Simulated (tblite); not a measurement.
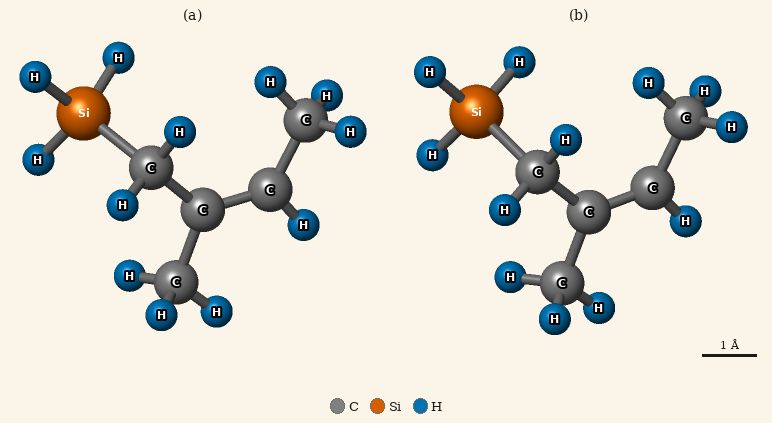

The structure of C5H12Si before (left) and after (right) a relaxation, at one scale.

A ball-and-stick model, seen at a tilt.

These are results of tblite, GFN2-xTB geometry optimisation, gas phase, not measurements. 

Question: Summarise the run.

Answer: After 69 geometry steps the energy has fallen by 2.58 kcal/mol. An H atom moves most after the best rigid fit: 0.29 Å. Largest moves by element: H 0.29 Å, Si 0.14 Å, C 0.12 Å. Among the contacts that change: C–Si 1.874 → 1.908 Å, H–Si 1.499 → 1.466 Å, C–C 1.355 → 1.328 Å, C–C 1.526 → 1.501 Å. Among the angles between lasting bonds that change: C–C–Si 115.6° → 111.7°, C–C–C 118.8° → 121.1°, C–C–H 114.2° → 112.2°.

Cost: the GFN2-xTB geometry optimisation behind this (18 atoms in its input) needed 0.43 s of wall time on one thread of Arm Neoverse V1, with a peak memory of 0.18 GiB. The host was shared with other jobs, which can slow a run.
